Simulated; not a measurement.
# A SrO/KF heterostructure: alignment and tunnelling, part 4 of 5

Is the second crystal in SrO/KF a barrier for electrons, for holes, or both? The lead is SrO rock salt(001) and the layer set into it KF rock salt(001), on a common net of side 3.677 Å (+0.0 % and -4.1 % against typed lattice constants near PBE's). Layer spacings come from each crystal relaxed along the normal on that net, and the joins take the mean spacing. The first steps treat the bulk crystals alone. LDA has lattice constants of its own, so the true strain differs.

LDA DFT, plane waves, PAW files (the session's first sound run).

So far. Step 10 (T(E) of the stack, stack SrO 7 / KF 5, barrier …): At the listed wavevectors the lead's channels close after +0.02 eV and open again at +3.06 eV (grid energies). At +3.26 eV, 0.2 eV over the upper of these grid energies, the mean transmission is 1.4e-8, and at -0.18 eV it is 2.6e-4. In the worse lead the potential repeats within 4.1 meV, which the program lets pass.

## 12. Aligning the bands

This step: Band offsets by the line-up of averaged potentials, LDA DFT, plane waves, PAW files.

The middles of both crystals in the thickest stack are taken as bulk-like. The averaged potential there ties each bulk run's band edges to one scale.

align.yaml reads:

```yaml
offset:
  left: { bulk: { run: SrO.run }, window: [5.644, 10.645], period: 2.5003 }
  right: { bulk: { run: KF.run }, window: [21.175, 25.454], period: 2.5749 }
  interface: { run: b5.run, axis: 3 }
```

Run with:

```
> dft align-bands align.yaml -- --threads 4 --pin off
```

Numbers of over 12 decimals in the logs are rounded to 6 here.

The program printed:

```text
valence offset -2.946 eV, conduction offset +0.383 eV (right less left)
  left: levels by lda on the potential of lda; from 5.64 to 10.64 Å its average varies by 0.0011 eV and climbs by +0.0000; the bulk's density to 0.00 %
  right: levels by lda on the potential of lda; from 21.18 to 25.45 Å its average varies by 0.0048 eV and climbs by -0.0035; the bulk's density to 0.00 %
  line-up +3.9142 eV
```

Wall time 0.08 s (4 threads of Intel Xeon 6975P-C (Granite Rapids), shared host).

This step gave:

```yaml
valence_band_offset: -2.946 eV
conduction_band_offset: 0.3830 eV
line_up_of_the_mean_potentials: 3.914 eV
climb_of_the_potential_across_the_left_window: 3.36e-6 eV
climb_of_the_potential_across_the_right_window: -0.003467 eV
```

The valence offset is -2.95 eV. Inside the windows the averaged potential varies by 0.0048 eV at most, within the program's limit of 0.03 eV. By hand: the valence edge lies +5.501 eV from the mean potential in the first crystal and -1.360 eV in the second, and the means differ by +3.914 eV across the join, so the offset is (-1.360) − (+5.501) + (+3.914) = -2.946 eV.

## 13. The alignment as a diagram

This step: Band alignment, LDA DFT, plane waves, PAW files.

No new run: the edges on one scale.

The band alignment (eV, zero at the valence edge of the left side):

|  | conduction bottom | valence top |
| --- | --- | --- |
| SrO (LDA) | 2.95 | 0.00 |
| KF (LDA) | 3.34 | -2.95 |

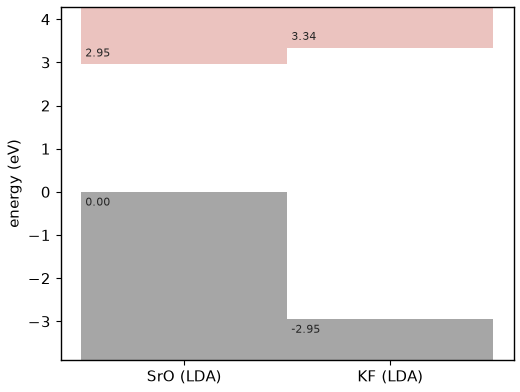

Band alignment. Shaded: valence and conduction bands.

## 14. Relaxation

This step: LDA DFT, plane waves, PAW files.

The stack is relaxed at a fixed cell, since the spacings at the joins were only estimated. The total length stays as laid. The atoms in the middle of the lead are held.

input.yaml reads:

```yaml
crystal:
  lattice:
    - [3.677, 0.0, 0.0]
    - [0.0, 3.677, 0.0]
    - [0.0, 0.0, 30.3767989894]
  atoms:
    - { symbol: O, position: [0.0, 0.0, 0.0] }
    - { symbol: Sr, position: [0.5, 0.5, 0.0] }
    - { symbol: O, position: [0.5, 0.5, 0.0823103197] }
    - { symbol: Sr, position: [0.0, 0.0, 0.0823103197] }
    - { symbol: O, position: [0.0, 0.0, 0.1646206395] }
    - { symbol: Sr, position: [0.5, 0.5, 0.1646206395] }
    - { symbol: O, position: [0.5, 0.5, 0.2469309592] }
    - { symbol: Sr, position: [0.0, 0.0, 0.2469309592] }
    - { symbol: O, position: [0.0, 0.0, 0.3292412789] }
    - { symbol: Sr, position: [0.5, 0.5, 0.3292412789] }
    - { symbol: O, position: [0.5, 0.5, 0.4115515986] }
    - { symbol: Sr, position: [0.0, 0.0, 0.4115515986] }
    - { symbol: O, position: [0.0, 0.0, 0.4938619184] }
    - { symbol: Sr, position: [0.5, 0.5, 0.4938619184] }
    - { symbol: F, position: [0.5, 0.5, 0.5773998544] }
    - { symbol: K, position: [0.0, 0.0, 0.5773998544] }
    - { symbol: F, position: [0.0, 0.0, 0.6621654068] }
    - { symbol: K, position: [0.5, 0.5, 0.6621654068] }
    - { symbol: F, position: [0.5, 0.5, 0.7469309592] }
    - { symbol: K, position: [0.0, 0.0, 0.7469309592] }
    - { symbol: F, position: [0.0, 0.0, 0.8316965116] }
    - { symbol: K, position: [0.5, 0.5, 0.8316965116] }
    - { symbol: F, position: [0.5, 0.5, 0.9164620639] }
    - { symbol: K, position: [0.0, 0.0, 0.9164620639] }
kpoints:
  mp_grid: { grid: [8, 8, 1] }
scf:
  occupations: { method: fixed }
  max_iter: 120
hamiltonian:
  xc: lda
relax:
  f_tol: 0.03
  max_steps: 40
  constraints: [{ sites: [2, 3, 4, 5, 6, 7, 8, 9, 10, 11] }]
output:
  forces: true
```

Run with:

```
> dft run input.yaml --threads 4 --pin off --max-ram 10240MiB --backend cpu --events-out ev --progress --plain --runs-dir out
```

The program printed:

```text
[...]
Crystal: 24 atoms, lattice volume = 410.704 Å³
Basis set: ecut = 420 eV, 8053 PW (Γ)
Bands: 120, of which v1, the nominal top of the filled ones, is band 96 counted from 1 (95 counted from 0)
Symmetry: 16 space group operations
[...]
k-points: 15 of 64
[...]
SCF iter   1: F=—  HF=-39483.421080 eV  |F-HF|=—  |Δ(HF+E_count)|=         —  Δρ=1.67e-2  dr2=1.04e0  ethr=1.77e-3  ⟨swp⟩=7.8  Hψ=7589  notcnv=0  defer=303
[...]
SCF iter   7: F=-39483.163081 eV  HF=-39483.163092 eV  |F-HF|=1.06e-5  |Δ(HF+E_count)|=   1.15e-5  Δρ=5.99e-5  dr2=1.40e-5  ethr=1.17e-8  ⟨swp⟩=5.0  Hψ=6098  notcnv=0
SCF 1 converged in 7 iterations: F = -39483.163081 eV  dr2 = 1.40e-5
[...]
relax step   1: F+E_penalty+E_count = -39483.16308097 eV  Δ(F+E_penalty+E_count) = +0.000e0 eV  max|allowed force component| = 3.929e-1 eV/Å  Δτ_max = 0.0000 Å  (7 SCF iters, dr2 threshold 2.25e-5 eV, accepted)
[...]
SCF iter   6: F=-39483.173902 eV  HF=-39483.173906 eV  |F-HF|=3.86e-6  |Δ(HF+E_count)|=   1.36e-5  Δρ=4.76e-5  dr2=9.63e-6  ethr=5.03e-9  ⟨swp⟩=5.0  Hψ=6314  notcnv=0
SCF 2 converged in 6 iterations: F = -39483.173902 eV  dr2 = 9.63e-6
[...]
relax step   2: F+E_penalty+E_count = -39483.17390225 eV  Δ(F+E_penalty+E_count) = -1.082e-2 eV  max|allowed force component| = 3.086e-1 eV/Å  Δτ_max = 0.0708 Å  (6 SCF iters, dr2 threshold 9.65e-6 eV, accepted)
SCF iter   1: F=—  HF=-39483.208828 eV  |F-HF|=—  |Δ(HF+E_count)|=         —  Δρ=2.74e-3  dr2=3.45e-2  ethr=2.19e-4  ⟨swp⟩=5.6  Hψ=3473  notcnv=0  defer=325
[...]
SCF iter   6: F=-39483.194984 eV  HF=-39483.194985 eV  |F-HF|=9.03e-7  |Δ(HF+E_count)|=   2.37e-6  Δρ=2.30e-5  dr2=2.10e-6  ethr=3.10e-9  ⟨swp⟩=4.3  Hψ=5285  notcnv=0
SCF 3 converged in 6 iterations: F = -39483.194984 eV  dr2 = 2.10e-6
relax step   3: F+E_penalty+E_count = -39483.19498381 eV  Δ(F+E_penalty+E_count) = -2.108e-2 eV  max|allowed force component| = 7.447e-2 eV/Å  Δτ_max = 0.0309 Å  (6 SCF iters, dr2 threshold 5.95e-6 eV, accepted)
[...]
relax step   4: F+E_penalty+E_count = -39483.19554674 eV  Δ(F+E_penalty+E_count) = -5.629e-4 eV  max|allowed force component| = 5.312e-2 eV/Å  Δτ_max = 0.0094 Å  (7 SCF iters, accepted)
SCF iter   1: F=—  HF=-39483.196933 eV  |F-HF|=—  |Δ(HF+E_count)|=         —  Δρ=3.99e-4  dr2=8.13e-4  ethr=6.66e-6  ⟨swp⟩=4.5  Hψ=3020  notcnv=0  defer=330
[...]
SCF iter   6: F=-39483.195964 eV  HF=-39483.195965 eV  |F-HF|=4.81e-8  |Δ(HF+E_count)|=   6.72e-8  Δρ=4.59e-6  dr2=7.68e-8  ethr=5.21e-11  ⟨swp⟩=5.0  Hψ=5419  notcnv=0
SCF 5 converged in 6 iterations: F = -39483.195964 eV  dr2 = 7.68e-8
relax step   5: F+E_penalty+E_count = -39483.19596450 eV  Δ(F+E_penalty+E_count) = -4.178e-4 eV  max|allowed force component| = 4.705e-3 eV/Å  Δτ_max = 0.0067 Å  (6 SCF iters, accepted)
SCF converged after 6 iterations
Free energy (F): -39483.195964 eV
[...]
Internal energy: -39483.195964 eV  (E = F + TS)
E sigma→0 (E₀):  -39483.195964 eV
Fermi energy:    6.532175 eV
[...]
--- Forces (eV/Å), atoms counted from 1 ---
  atom   1  O     -0.00000000     0.00000000     0.00126856
  atom   2  Sr     0.00000000     0.00000000     0.00470514
  atom   3  O      0.00000000     0.00000000    -0.12024329
  atom   4  Sr     0.00000000     0.00000000     0.10345213
  atom   5  O      0.00000000     0.00000000     0.03244078
  atom   6  Sr     0.00000000     0.00000000     0.00663237
  atom   7  O      0.00000000     0.00000000     0.00000000
  atom   8  Sr    -0.00000000     0.00000000     0.00000000
  atom   9  O      0.00000000     0.00000000    -0.03244078
  atom  10  Sr     0.00000000     0.00000000    -0.00663237
  atom  11  O      0.00000000     0.00000000     0.12024329
  atom  12  Sr     0.00000000     0.00000000    -0.10345213
  atom  13  O     -0.00000000     0.00000000    -0.00126856
  atom  14  Sr     0.00000000     0.00000000    -0.00470514
  atom  15  F      0.00000000     0.00000000     0.00330870
  atom  16  K      0.00000000     0.00000000    -0.00034711
  atom  17  F      0.00000000     0.00000000     0.00085663
  atom  18  K      0.00000000     0.00000000    -0.00271621
  atom  19  F      0.00000000    -0.00000000     0.00000000
  atom  20  K      0.00000000     0.00000000     0.00000000
  atom  21  F      0.00000000     0.00000000    -0.00085663
  atom  22  K      0.00000000     0.00000000     0.00271621
  atom  23  F      0.00000000     0.00000000    -0.00330870
  atom  24  K      0.00000000     0.00000000     0.00034711
  max |Σ_I F_I| component: 9.97e-18 eV/Å
--- Relaxed structure (5 steps of the walk, 5 accepted, 0 SCFs on fresh bases) ---
  F+E_penalty+E_count = -39483.19596450 eV   max|allowed force component| = 4.705e-3 eV/Å
  atoms:
    - { symbol: O, position: [0, 0, 0.00160432] }
    - { symbol: Sr, position: [0.5, 0.5, 0.000792021] }
    - { symbol: O, position: [0.5, 0.5, 0.082310] }
    - { symbol: Sr, position: [0.0, 0.0, 0.082310] }
    - { symbol: O, position: [0.0, 0.0, 0.164621] }
    - { symbol: Sr, position: [0.5, 0.5, 0.164621] }
    - { symbol: O, position: [0.5, 0.5, 0.246931] }
    - { symbol: Sr, position: [0.0, 0.0, 0.246931] }
    - { symbol: O, position: [0.0, 0.0, 0.329241] }
    - { symbol: Sr, position: [0.5, 0.5, 0.329241] }
    - { symbol: O, position: [0.5, 0.5, 0.411552] }
    - { symbol: Sr, position: [0.0, 0.0, 0.411552] }
    - { symbol: O, position: [0, 0, 0.492258] }
    - { symbol: Sr, position: [0.5, 0.5, 0.493070] }
    - { symbol: F, position: [0.5, 0.5, 0.576103] }
    - { symbol: K, position: [0, 0, 0.578077] }
    - { symbol: F, position: [0, 0, 0.662862] }
    - { symbol: K, position: [0.5, 0.5, 0.662181] }
    - { symbol: F, position: [0.5, 0.5, 0.746931] }
    - { symbol: K, position: [0, 0, 0.746931] }
    - { symbol: F, position: [0, 0, 0.831000] }
    - { symbol: K, position: [0.5, 0.5, 0.831681] }
    - { symbol: F, position: [0.5, 0.5, 0.917759] }
    - { symbol: K, position: [0, 0, 0.915785] }
```

Elapsed: 27 s, on 4 threads; peak memory 1.5 GiB; 1.7 min of CPU time.

Relaxation path:

| step | energy less that of the first step (eV) | largest force component (eV/Å) |
| --- | --- | --- |
| 1 | 0.0000 | 0.3929 |
| 2 | -0.0108 | 0.3086 |
| 3 | -0.0319 | 0.0745 |
| 4 | -0.0325 | 0.0531 |
| 5 | -0.0329 | 0.0047 |

The run keeps the 16 symmetry operations that it works with, so distortions that break them were not tested.

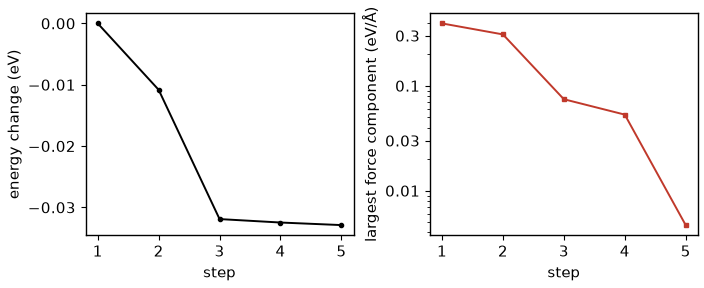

Energy and largest force along the relaxation.

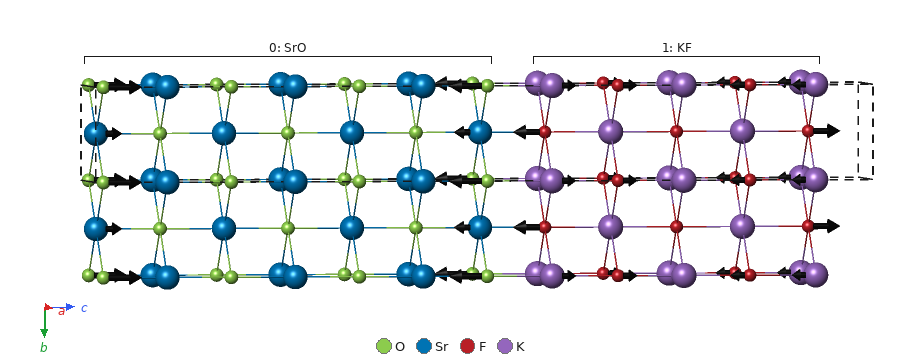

Displacements in the relaxation, exaggerated; the longest in the cell stands for 0.05 Å. 1×2×1 cells are drawn. Some periodic images of atoms are drawn too.

The atoms that moved most (Å):

| atom | dx | dy | dz | length |
| --- | --- | --- | --- | --- |
| O13 | 0.000 | 0.000 | -0.049 | 0.049 |
| O1 | 0.000 | 0.000 | 0.049 | 0.049 |
| F23 | 0.000 | 0.000 | 0.039 | 0.039 |
| F15 | 0.000 | 0.000 | -0.039 | 0.039 |
| Sr14 | 0.000 | 0.000 | -0.024 | 0.024 |
| Sr2 | 0.000 | 0.000 | 0.024 | 0.024 |
| F21 | 0.000 | 0.000 | -0.021 | 0.021 |
| F17 | 0.000 | 0.000 | 0.021 | 0.021 |

Final coordinates:

```cif
data_structure
_symmetry_space_group_name_H-M 'P 1'
_symmetry_Int_Tables_number 1
_cell_length_a 3.6770
_cell_length_b 3.6770
_cell_length_c 30.3768
_cell_angle_alpha 90.000
_cell_angle_beta 90.000
_cell_angle_gamma 90.000
_cell_volume 410.70
loop_
_atom_site_label
_atom_site_type_symbol
_atom_site_fract_x
_atom_site_fract_y
_atom_site_fract_z
_atom_site_occupancy
O1 O 0.00000 0.00000 0.00160 1
Sr2 Sr 0.50000 0.50000 0.00079 1
O3 O 0.50000 0.50000 0.08231 1
Sr4 Sr 0.00000 0.00000 0.08231 1
O5 O 0.00000 0.00000 0.16462 1
Sr6 Sr 0.50000 0.50000 0.16462 1
O7 O 0.50000 0.50000 0.24693 1
Sr8 Sr 0.00000 0.00000 0.24693 1
O9 O 0.00000 0.00000 0.32924 1
Sr10 Sr 0.50000 0.50000 0.32924 1
O11 O 0.50000 0.50000 0.41155 1
Sr12 Sr 0.00000 0.00000 0.41155 1
O13 O 0.00000 0.00000 0.49226 1
Sr14 Sr 0.50000 0.50000 0.49307 1
F15 F 0.50000 0.50000 0.57610 1
K16 K 0.00000 0.00000 0.57808 1
F17 F 0.00000 0.00000 0.66286 1
K18 K 0.50000 0.50000 0.66218 1
F19 F 0.50000 0.50000 0.74693 1
K20 K 0.00000 0.00000 0.74693 1
F21 F 0.00000 0.00000 0.83100 1
K22 K 0.50000 0.50000 0.83168 1
F23 F 0.50000 0.50000 0.91776 1
K24 K 0.00000 0.00000 0.91579 1
```

This step gave:

```
free energy  : -39483.1960 eV
Fermi energy : 6.532 eV
```

The largest force component on a free atom ends at 0.0047 eV/Å.

## 15. T(E) with relaxed joins, stack SrO 7 / KF 5, barrier thickness 12.84 Å

This step: LDA DFT, plane waves, PAW files; ballistic transmission by layer matching, the first crystal as both leads.

T(E) again on the relaxed positions.

input.yaml reads:

```yaml
crystal:
  lattice:
    - [3.677, 0.0, 0.0]
    - [0.0, 3.677, 0.0]
    - [0.0, 0.0, 30.3767989894]
  atoms:
    - { symbol: O, position: [0.0, 0.0, 0.0016043206] }
    - { symbol: Sr, position: [0.5, 0.5, 0.0007920211] }
    - { symbol: O, position: [0.5, 0.5, 0.0823103197] }
    - { symbol: Sr, position: [0.0, 0.0, 0.0823103197] }
    - { symbol: O, position: [0.0, 0.0, 0.1646206395] }
    - { symbol: Sr, position: [0.5, 0.5, 0.1646206395] }
    - { symbol: O, position: [0.5, 0.5, 0.2469309592] }
    - { symbol: Sr, position: [0.0, 0.0, 0.2469309592] }
    - { symbol: O, position: [0.0, 0.0, 0.3292412789] }
    - { symbol: Sr, position: [0.5, 0.5, 0.3292412789] }
    - { symbol: O, position: [0.5, 0.5, 0.4115515986] }
    - { symbol: Sr, position: [0.0, 0.0, 0.4115515986] }
    - { symbol: O, position: [0.0, 0.0, 0.4922575978] }
    - { symbol: Sr, position: [0.5, 0.5, 0.4930698973] }
    - { symbol: F, position: [0.5, 0.5, 0.5761032112] }
    - { symbol: K, position: [0.0, 0.0, 0.5780768656] }
    - { symbol: F, position: [0.0, 0.0, 0.6628618427] }
    - { symbol: K, position: [0.5, 0.5, 0.6621813881] }
    - { symbol: F, position: [0.5, 0.5, 0.7469309592] }
    - { symbol: K, position: [0.0, 0.0, 0.7469309592] }
    - { symbol: F, position: [0.0, 0.0, 0.8310000757] }
    - { symbol: K, position: [0.5, 0.5, 0.8316805303] }
    - { symbol: F, position: [0.5, 0.5, 0.9177587071] }
    - { symbol: K, position: [0.0, 0.0, 0.9157850528] }
kpoints:
  mp_grid: { grid: [8, 8, 1] }
scf:
  occupations: { method: fixed }
  max_iter: 120
hamiltonian:
  xc: lda
output:
  eigenvalues: true
  dos: null
  transmission:
    leads: [[6, 8]]
    kpoints: [[0.0, 0.0]]
    e_range: [-1.5, 5.0]
    de: 0.08
  write_potential: true
  write_density: true
  volumetric_format: npy
checkpoint:
  write: relaxed.run
  compress: false
  write_wavefunctions: false
```

The program printed:

```text
[...]
Crystal: 24 atoms, lattice volume = 410.704 Å³
Basis set: ecut = 420 eV, 8053 PW (Γ)
Bands: 120, of which v1, the nominal top of the filled ones, is band 96 counted from 1 (95 counted from 0)
Symmetry: 16 space group operations
[...]
k-points: 15 of 64
[...]
SCF iter   1: F=—  HF=-39483.465404 eV  |F-HF|=—  |Δ(HF+E_count)|=         —  Δρ=1.69e-2  dr2=1.09e0  ethr=1.77e-3  ⟨swp⟩=6.2  Hψ=7050  notcnv=0  defer=305
[...]
SCF iter  10: F=-39483.195964 eV  HF=-39483.195965 eV  |F-HF|=7.63e-8  |Δ(HF+E_count)|=   5.34e-9  Δρ=4.96e-6  dr2=8.62e-8  ethr=5.21e-11  ⟨swp⟩=16.6  Hψ=10315  notcnv=0
SCF 1 converged in 10 iterations: F = -39483.195964 eV  dr2 = 8.62e-8
[...]
transmission: 9 of 54 steps passed
transmission: 13 of 54 steps passed
[...]
transmission: 54 of 54 steps passed
SCF converged after 10 iterations
Free energy (F): -39483.195964 eV
[...]
Internal energy: -39483.195964 eV  (E = F + TS)
E sigma→0 (E₀):  -39483.195964 eV
Fermi energy:    6.532174 eV
[...]
--- Band table (eV; the first three rows and the last of 15) ---
  k-point 0: bands = [... 92 lower, 6.4548, 6.4548, 6.4710, 6.4710, 9.6284, 9.6454, 9.8224, 10.1433, ... 20 higher]
  k-point 1: bands = [... 92 lower, 6.2337, 6.2993, 6.3126, 6.4391, 9.9684, 10.0453, 10.2262, 10.4743, ... 20 higher]
  k-point 2: bands = [... 92 lower, 5.9672, 6.0947, 6.1289, 6.3622, 10.7754, 11.1105, 11.2198, 11.2723, ... 20 higher]
  k-point 14: bands = [... 92 lower, 6.3387, 6.3387, 6.3406, 6.5322, 9.8944, 9.8944, 10.3683, 10.3683, ... 20 higher]
--- Transmission ---
  basis      : 121 plane waves across, 54 finite elements along
  points     : 1, as listed
[...]
channels       : 0.000000e0 a spin
[...]
slowest decay  : 0.2564 /Å at (0.0000, 0.0000)
  junction   : crystal 0 to crystal 0, 8.53 to 36.40 Å
    transmission   : 0.000000e0 a spin
[...]
```

Run time: 14 s. Hardware: 4 threads; peak memory 1.5 GiB.

This step gave:

```yaml
gap_on_the_k_mesh: 3.096 eV
potential_step_in_the_lower_lead: 8.8 meV
```

(Continued in part 5 of 5.)

[Logs are printed without paths, hosts, clocks, repeated set-up lines and the standing remarks that a program may print on its own settings, such as how far it seeks lower states.]

[Hosts, paths, dates, database ids (printed as entryN), source tags and the programs' standing remarks are cut or masked in the printed files.]
